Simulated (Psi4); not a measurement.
AlH₅O: geometry relaxation (part 1 of 2)

- system: AlH₅O (Al(H2O)H3)
- method: B3LYP/def2-TZVP, RKS, dispersion D3(BJ) (Psi4 1.11)

The geometry comes from this level: GFN2-xTB.

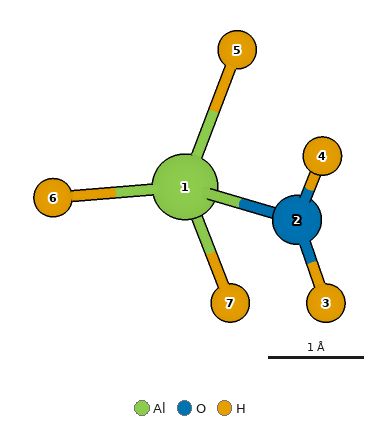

Figure 1. The structure as given in the input (ball-and-stick view, seen at a tilt; atoms are numbered from 1 in the order of the input). Sticks mark near contacts. Bond lengths as drawn: Al–H 1.57 Å, Al–O 1.89 Å and H–O 0.96 Å.

### Input file (alh5o_ase.py)
```python
import numpy as np
from ase.calculators.psi4 import Psi4
from ase.io import read
from ase.optimize import BFGS

mol = read('alh5o.xyz')
calc = Psi4(atoms=mol, method='b3lyp-d3bj2b', basis='def2-TZVP', memory='1600MB', num_threads=1, charge=0, multiplicity=1, label='psi4-calc')
mol.calc = calc

opt = BFGS(mol)
done = opt.run(fmax=0.02, steps=60)
print('converged:', done)
for s, p in zip(mol.symbols, mol.positions):
    print(f'{s:2s} {p[0]:12.6f} {p[1]:12.6f} {p[2]:12.6f}')
```

### File alh5o.xyz
```
7
AlH5O
Al     0.038170    -0.063310    -0.878000
O     -0.024940     0.038110     1.009060
H     -0.734700    -0.319470     1.555830
H      0.587960     0.568180     1.531290
H      1.607200    -0.040110    -0.978390
H     -0.735740     1.245780    -1.269530
H     -0.737950    -1.429180    -0.970260
```

Machine: 1 thread of Intel Xeon (Sapphire Rapids), 64 GiB of memory available, shared host.

Launch command:
```bash
python alh5o_ase.py
```

### Output
```
gradient() will perform analytic gradient computation.

   => Loading Basis Set <=

    Name: DEF2-TZVP
    Role: ORBITAL
    Keyword: BASIS

   => B3LYP-D3(BJ): Empirical Dispersion <=

        s6 =       1.000000
        s8 =       1.988900
        a1 =       0.398100
        a2 =       4.421100

         ---------------------------------------------------------
                                   SCF
                              RKS Reference
                        1 Threads,   1525 MiB Core
         ---------------------------------------------------------

  ==> Geometry <==

    Molecular point group: c1
    Full point group: C1

    Geometry (in Angstrom), charge = 0, multiplicity = 1:

       Center              X                  Y                   Z               Mass
    ------------   -----------------  -----------------  -----------------  -----------------
         AL           0.007860673411    -0.018598647335    -0.767492593402    26.981538530000
         O            0.013437518494    -0.007694381317     1.270048223077    15.994914619570
         H           -0.859939088597    -0.109845721045     1.669304444762     1.007825032230
         H            0.442647338140     0.752412759588     1.683368095172     1.007825032230
         H            1.581850101194     0.025588615503    -0.988217649257     1.007825032230
         H           -0.796593196203     1.334476524883    -1.029913807042     1.007825032230
         H           -0.791674637690    -1.382592914274    -0.943780706655     1.007825032230

  Running in c1 symmetry.

  Rotational constants: A =      1.86983  B =      0.31048  C =      0.30420 [cm^-1]
  Rotational constants: A =  56056.14770  B =   9307.89347  C =   9119.63242 [MHz]
  Nuclear repulsion =   60.567729049273879

  Charge       = 0
  Multiplicity = 1
  Electrons    = 26
  Nalpha       = 13
  Nbeta        = 13

  ==> Algorithm <==

  SCF Algorithm Type is DF.
  DIIS enabled.
  MOM disabled.
  Fractional occupation disabled.
  Guess Type is SAD.
  Energy threshold   = 1.00e-08
  Density threshold  = 1.00e-08
  Integral threshold = 1.00e-12

  ==> Primary Basis <==

  Basis Set: DEF2-TZVP
    Blend: DEF2-TZVP
    Number of shells: 44
    Number of basis functions: 98
    Number of Cartesian functions: 108
    Spherical Harmonics?: true
    Max angular momentum: 3

  ==> DFT Potential <==

   => LibXC <=

    Version 7.1.2

   => Composite Functional: B3LYP-D3BJ2B <=

    B3LYP-d3bj2b Hyb-GGA Exchange-Correlation Functional

    Deriv               =              1
    GGA                 =           TRUE
    Meta                =          FALSE

    Exchange Hybrid     =           TRUE
    MP2 Hybrid          =          FALSE

   => Exchange Functionals <=

    0.0800   Slater exchange
    0.7200         Becke 88

   => Exact (HF) Exchange <=

    0.2000               HF

   => Correlation Functionals <=

    0.1900   Vosko, Wilk & Nusair (VWN5_RPA)
    0.8100   Lee, Yang & Parr

   => LibXC Density Thresholds  <==

    XC_HYB_GGA_XC_B3LYP:  1.00E-15

   => Molecular Quadrature <=

    Radial Scheme          =       TREUTLER
    Pruning Scheme         =           NONE
    Nuclear Scheme         =       TREUTLER

    Blocking Scheme        =         OCTREE
    BS radius alpha        =              1
    Pruning alpha          =              1
    Radial Points          =             75
    Spherical Points       =            302
    Total Points           =         152936
    Total Blocks           =           1210
    Max Points             =            256
    Max Functions          =             98
    Weights Tolerance      =       1.00E-15

   => Loading Basis Set <=

    Name: (DEF2-TZVP AUX)
    Role: JKFIT
    Keyword: DF_BASIS_SCF

  ==> Integral Setup <==

  DFHelper Memory: AOs need 0.024 GiB; user supplied 0.768 GiB.
  SCF_SUBTYPE=INCORE selected. In-core MEM_DF algorithm will be used.
  Using in-core AOs.

  ==> MemDFJK: Density-Fitted J/K Matrices <==

    J tasked:                   Yes
    K tasked:                   Yes
    wK tasked:                   No
    Memory [MiB]:               786
    Algorithm:                 Core
    Schwarz Cutoff:           1E-12
    Mask sparsity (%):       0.3957
    Fitting Condition:        1E-10

   => Auxiliary Basis Set <=

  Basis Set: (DEF2-TZVP AUX)
    Blend: DEF2-UNIVERSAL-JKFIT
    Number of shells: 93
    Number of basis functions: 295
    Number of Cartesian functions: 348
    Spherical Harmonics?: true
    Max angular momentum: 4

  Cached 100.0% of DFT collocation blocks in 0.350 [GiB].

  Minimum eigenvalue in the overlap matrix is 6.8792549944E-03.
  Reciprocal condition number of the overlap matrix is 1.1459871460E-03.
    Using symmetric orthogonalization.

  ==> Pre-Iterations <==

  SCF Guess: Superposition of Atomic Densities via on-the-fly atomic UHF (no occupation information).

   -------------------------
    Irrep   Nso     Nmo
   -------------------------
     A         98      98
   -------------------------
    Total      98      98
   -------------------------

  ==> Iterations <==

                           Total Energy        Delta E     RMS |[F,P]|

   @DF-RKS iter SAD:  -320.13822614051060   -3.20138e+02   0.00000e+00
   @DF-RKS iter   1:  -320.55493184280760   -4.16706e-01   7.05539e-03 ADIIS/DIIS
   @DF-RKS iter   2:  -320.38303189292344    1.71900e-01   1.00688e-02 ADIIS/DIIS
   @DF-RKS iter   3:  -320.72803434586098   -3.45002e-01   8.79917e-04 ADIIS/DIIS
   @DF-RKS iter   4:  -320.73102960372296   -2.99526e-03   1.57709e-04 ADIIS/DIIS
   @DF-RKS iter   5:  -320.73108746942773   -5.78657e-05   2.38213e-05 DIIS
   @DF-RKS iter   6:  -320.73109012504290   -2.65562e-06   3.36108e-06 DIIS
   @DF-RKS iter   7:  -320.73109016940623   -4.43633e-08   4.43889e-07 DIIS
   @DF-RKS iter   8:  -320.73109017087580   -1.46957e-09   6.57127e-08 DIIS
   @DF-RKS iter   9:  -320.73109017089428   -1.84741e-11   9.37731e-09 DIIS
  Energy and wave function converged.

  ==> Post-Iterations <==

   Electrons on quadrature grid:
      Ntotal   =   26.0000005111 ; deviation = 5.111e-07

    Orbital Energies [Eh]
    ---------------------

    Doubly Occupied:

       1A    -55.981196     2A    -19.231167     3A     -4.090767
       4A     -2.647495     5A     -2.641120     6A     -2.640943
       7A     -1.116203     8A     -0.635480     9A     -0.531391
      10A     -0.435322    11A     -0.363663    12A     -0.275466
      13A     -0.270056

    Virtual:

      14A     -0.041421    15A      0.034473    16A      0.034786
      17A      0.070337    18A      0.082745    19A      0.118319
      20A      0.171673    21A      0.174809    22A      0.178099
      23A      0.188635    24A      0.191042    25A      0.225349
      26A      0.305469    27A      0.313177    28A      0.320577
      29A      0.357917    30A      0.378929    31A      0.427855
      32A      0.439786    33A      0.475023    34A      0.487111
      35A      0.568337    36A      0.611373    37A      0.692954
      38A      0.699179    39A      0.706639    40A      0.726110
      41A      0.759645    42A      0.764459    43A      0.811995
      44A      0.842041    45A      0.850104    46A      0.923023
      47A      0.947503    48A      0.951992    49A      1.015624
      50A      1.324429    51A      1.356277    52A      1.537560
      53A      1.562482    54A      1.595940    55A      1.672388
      56A      1.717990    57A      1.737936    58A      1.853125
      59A      1.881916    60A      1.884746    61A      1.979992
      62A      1.999158    63A      2.013666    64A      2.101056
      65A      2.113435    66A      2.154045    67A      2.195070
      68A      2.233695    69A      2.236832    70A      2.251913
      71A      2.311864    72A      2.443239    73A      2.527719
      74A      2.562979    75A      2.607957    76A      2.678934
      77A      2.790727    78A      2.795003    79A      3.011502
      80A      3.559028    81A      3.853735    82A      5.019206
      83A      5.128881    84A      5.297552    85A      5.328044
      86A      5.393518    87A      5.893402    88A      6.144602
      89A      6.343093    90A      6.375615    91A      6.419641
      92A      6.848418    93A      6.891702    94A      7.648524
      95A      9.275415    96A      9.287515    97A      9.401168
      98A     43.254116

    Final Occupation by Irrep:
              A
    DOCC [    13 ]
    NA   [    13 ]
    NB   [    13 ]

  @DF-RKS Final Energy:  -320.73109017089428

   => Energetics <=

    Nuclear Repulsion Energy =             60.5677290492738791
    One-Electron Energy =                -564.0525642004516840
    Two-Electron Energy =                 206.2729043076835183
    DFT Exchange-Correlation Energy =     -23.5139708564074965
    Empirical Dispersion Energy =          -0.0051884709924675
    VV10 Nonlocal Energy =                  0.0000000000000000
    Total Energy =                       -320.7310901708942765

Computation Completed

Properties will be evaluated at   0.000000,   0.000000,   0.000000 [a0]

Properties computed using the SCF density matrix

 Multipole Moments:

 ------------------------------------------------------------------------------------
     Multipole            Electronic (a.u.)      Nuclear  (a.u.)        Total (a.u.)
 ------------------------------------------------------------------------------------

 L = 1.  Multiply by 2.5417464519 to convert [e a0] to [Debye]
 Dipole X            :          0.1416220           -0.4044403           -0.2628182
 Dipole Y            :         -0.1892465            0.5984797            0.4092331
 Dipole Z            :          0.7259092            1.0842161            1.8101253
 Magnitude           :                                                    1.8743262

 ------------------------------------------------------------------------------------

	total time  =          4 seconds =       0.07 minutes

         ------------------------------------------------------------
                                   SCF GRAD
         ------------------------------------------------------------

  ==> Geometry <==

    Molecular point group: c1
    Full point group: C1

    Geometry (in Angstrom), charge = 0, multiplicity = 1:

       Center              X                  Y                   Z               Mass
    ------------   -----------------  -----------------  -----------------  -----------------
         AL           0.007860673411    -0.018598647335    -0.767492593402    26.981538530000
         O            0.013437518494    -0.007694381317     1.270048223077    15.994914619570
         H           -0.859939088597    -0.109845721045     1.669304444762     1.007825032230
         H            0.442647338140     0.752412759588     1.683368095172     1.007825032230
         H            1.581850101194     0.025588615503    -0.988217649257     1.007825032230
         H           -0.796593196203     1.334476524883    -1.029913807042     1.007825032230
         H           -0.791674637690    -1.382592914274    -0.943780706655     1.007825032230

  Nuclear repulsion =   60.567729049273879

  ==> Basis Set <==

  Basis Set: DEF2-TZVP
    Blend: DEF2-TZVP
    Number of shells: 44
    Number of basis functions: 98
    Number of Cartesian functions: 108
    Spherical Harmonics?: true
    Max angular momentum: 3

  ==> DFJKGrad: Density-Fitted SCF Gradients <==

    Gradient:                    1
    J tasked:                  Yes
    K tasked:                  Yes
    wK tasked:                  No
    Integrals threads:           1
    Memory [MiB]:             1144
    Schwarz Cutoff:          1E-12
    Fitting Condition:       1E-10

   => Auxiliary Basis Set <=

  Basis Set: (DEF2-TZVP AUX)
    Blend: DEF2-UNIVERSAL-JKFIT
    Number of shells: 93
    Number of basis functions: 295
    Number of Cartesian functions: 348
    Spherical Harmonics?: true
    Max angular momentum: 4

  ==> DFT Potential <==

   => LibXC <=

    Version 7.1.2

   => Composite Functional: B3LYP-D3BJ2B <=

    B3LYP-d3bj2b Hyb-GGA Exchange-Correlation Functional

    Deriv               =              1
    GGA                 =           TRUE
    Meta                =          FALSE

    Exchange Hybrid     =           TRUE
    MP2 Hybrid          =          FALSE

   => Exchange Functionals <=

    0.0800   Slater exchange
    0.7200         Becke 88

   => Exact (HF) Exchange <=

    0.2000               HF

   => Correlation Functionals <=

    0.1900   Vosko, Wilk & Nusair (VWN5_RPA)
    0.8100   Lee, Yang & Parr

   => LibXC Density Thresholds  <==

    XC_HYB_GGA_XC_B3LYP:  1.00E-15

   => Molecular Quadrature <=

    Radial Scheme          =       TREUTLER
    Pruning Scheme         =           NONE
    Nuclear Scheme         =       TREUTLER

    Blocking Scheme        =         OCTREE
    BS radius alpha        =              1
    Pruning alpha          =              1
    Radial Points          =             75
    Spherical Points       =            302
    Total Points           =         152936
    Total Blocks           =           1210
    Max Points             =            256
    Max Functions          =             98
    Weights Tolerance      =       1.00E-15

  -Total Gradient:
     Atom            X                  Y                   Z
    ------   -----------------  -----------------  -----------------
       1       -0.000257616796    -0.000068032123     0.000222322335
       2       -0.000003908354     0.000074232446     0.000247637217
       3        0.000126173471     0.000034339141    -0.000327827246
       4        0.000009468089    -0.000109014583     0.000028361040
       5        0.000133997124     0.000173474773    -0.000062551267
       6        0.000084220043     0.000007481032    -0.000110412324
       7       -0.000103824016    -0.000099929070    -0.000014907898

	total time  =          1 seconds =       0.02 minutes
```

### Standard output
```
Step     Time          Energy          fmax
BFGS:    0 18:00:51    -8727.430887        1.137913
BFGS:    1 18:00:56    -8727.450944        0.449260
BFGS:    2 18:01:01    -8727.471640        0.458235
BFGS:    3 18:01:06    -8727.487099        0.287345
BFGS:    4 18:01:11    -8727.492285        0.267401
BFGS:    5 18:01:16    -8727.500453        0.278676
BFGS:    6 18:01:21    -8727.506910        0.255147
BFGS:    7 18:01:26    -8727.511546        0.211722
BFGS:    8 18:01:31    -8727.514422        0.163804
BFGS:    9 18:01:36    -8727.516538        0.188924
BFGS:   10 18:01:42    -8727.518247        0.114270
BFGS:   11 18:01:47    -8727.518945        0.054977
BFGS:   12 18:01:52    -8727.519246        0.053162
BFGS:   13 18:01:57    -8727.519603        0.080915
BFGS:   14 18:02:02    -8727.520338        0.121414
BFGS:   15 18:02:07    -8727.521705        0.176717
BFGS:   16 18:02:12    -8727.523731        0.237201
BFGS:   17 18:02:17    -8727.526540        0.211392
BFGS:   18 18:02:22    -8727.530192        0.229259
BFGS:   19 18:02:27    -8727.532270        0.246951
BFGS:   20 18:02:32    -8727.533623        0.228861
BFGS:   21 18:02:36    -8727.534990        0.064510
BFGS:   22 18:02:41    -8727.535440        0.056425
BFGS:   23 18:02:46    -8727.535640        0.052784
BFGS:   24 18:02:51    -8727.535967        0.058088
BFGS:   25 18:02:56    -8727.536446        0.083685
BFGS:   26 18:03:01    -8727.536959        0.075970
BFGS:   27 18:03:06    -8727.537258        0.037765
BFGS:   28 18:03:11    -8727.537367        0.031697
BFGS:   29 18:03:16    -8727.537420        0.023710
BFGS:   30 18:03:21    -8727.537468        0.024226
BFGS:   31 18:03:26    -8727.537505        0.018149
converged: True
Al     0.065466    -0.103645    -0.894958
O      0.071043    -0.092741     1.142583
H     -0.802334    -0.194892     1.541839
H      0.500252     0.667366     1.555902
H      1.639455    -0.059458    -1.115683
H     -0.738988     1.249430    -1.157379
H     -0.734070    -1.467640    -1.071246
```

### Trajectory as extended XYZ (Å, eV, eV/Å), 32 frames, from step=0 to step=31
```
7
Properties=species:S:1:pos:R:3:forces:R:3 step=0 energy=-8727.43096
Al    0.0382   -0.0633   -0.8780   -0.0110  -0.0510  -0.6220
O    -0.0249    0.0381    1.0091   -0.0067   0.0117   1.1378
H    -0.7347   -0.3195    1.5558    0.0631   0.0669  -0.0233
H     0.5880    0.5682    1.5313   -0.0684  -0.0206   0.0383
H     1.6072   -0.0401   -0.9784    0.3132   0.0056  -0.1546
H    -0.7357    1.2458   -1.2695   -0.1455   0.2517  -0.2229
H    -0.7379   -1.4292   -0.9703   -0.1451  -0.2636  -0.1527
7
Properties=species:S:1:pos:R:3:forces:R:3 step=1 energy=-8727.45102
Al    0.0381   -0.0637   -0.8872   -0.0005  -0.0408  -0.3919
O    -0.0249    0.0386    1.0250    0.0990  -0.0802   0.1965
H    -0.7337   -0.3182    1.5552   -0.2773  -0.0833   0.3403
H     0.5871    0.5682    1.5316    0.1712   0.2111   0.3577
H     1.6118   -0.0397   -0.9809    0.2457   0.0035  -0.1493
H    -0.7377    1.2497   -1.2730   -0.1202   0.2067  -0.2043
H    -0.7399   -1.4326   -0.9727   -0.1183  -0.2163  -0.1484
7
Properties=species:S:1:pos:R:3:forces:R:3 step=2 energy=-8727.47171
Al    0.0374   -0.0638   -0.8991    0.0150  -0.0198  -0.1403
O    -0.0234    0.0382    1.0443    0.0867  -0.1333  -0.1607
H    -0.7398   -0.3181    1.5658   -0.2003  -0.0196   0.3679
H     0.5896    0.5740    1.5431    0.1098   0.1862   0.4041
H     1.6199   -0.0383   -0.9826    0.1236  -0.0004  -0.1483
H    -0.7425    1.2582   -1.2767   -0.0678   0.1133  -0.1759
H    -0.7446   -1.4388   -0.9744   -0.0673  -0.1258  -0.1462
7
Properties=species:S:1:pos:R:3:forces:R:3 step=3 energy=-8727.48717
Al    0.0365   -0.0633   -0.9128    0.0190   0.0041   0.0858
O    -0.0212    0.0361    1.0657    0.1249  -0.0727  -0.1535
H    -0.7485   -0.3158    1.5845    0.0258   0.1130   0.2475
H     0.5921    0.5837    1.5642   -0.1517  -0.0203   0.2432
H     1.6301   -0.0357   -0.9863   -0.0279  -0.0051  -0.1457
H    -0.7493    1.2703   -1.2828    0.0063  -0.0166  -0.1344
H    -0.7515   -1.4467   -0.9780    0.0034  -0.0018  -0.1425
7
Properties=species:S:1:pos:R:3:forces:R:3 step=4 energy=-8727.49236
Al    0.0355   -0.0627   -0.9177    0.0127   0.0135   0.1379
O    -0.0190    0.0346    1.0735    0.0111  -0.1172  -0.0661
H    -0.7517   -0.3124    1.5951    0.1605   0.1754   0.1224
H     0.5890    0.5868    1.5756   -0.1743  -0.0434   0.1900
H     1.6330   -0.0345   -0.9907   -0.0820  -0.0071  -0.1405
H    -0.7528    1.2752   -1.2881    0.0381  -0.0724  -0.1095
H    -0.7550   -1.4498   -0.9823    0.0338   0.0515  -0.1341
7
Properties=species:S:1:pos:R:3:forces:R:3 step=5 energy=-8727.50052
Al    0.0344   -0.0607   -0.9243   -0.0103   0.0194   0.1663
O    -0.0160    0.0297    1.0844    0.0874  -0.0027   0.1091
H    -0.7524   -0.3016    1.6133    0.1533   0.1493   0.0173
H     0.5803    0.5920    1.5974   -0.2436  -0.1354   0.0004
H     1.6359   -0.0319   -1.0027   -0.1467  -0.0089  -0.1204
H    -0.7575    1.2822   -1.3006    0.0826  -0.1479  -0.0601
H    -0.7598   -1.4526   -0.9939    0.0771   0.1264  -0.1127
```

Cost: the Psi4 run behind this (7 atoms in its input) took 2.7 min on one thread of Intel Xeon Platinum 8488C (Sapphire Rapids). The machine was shared with other jobs.
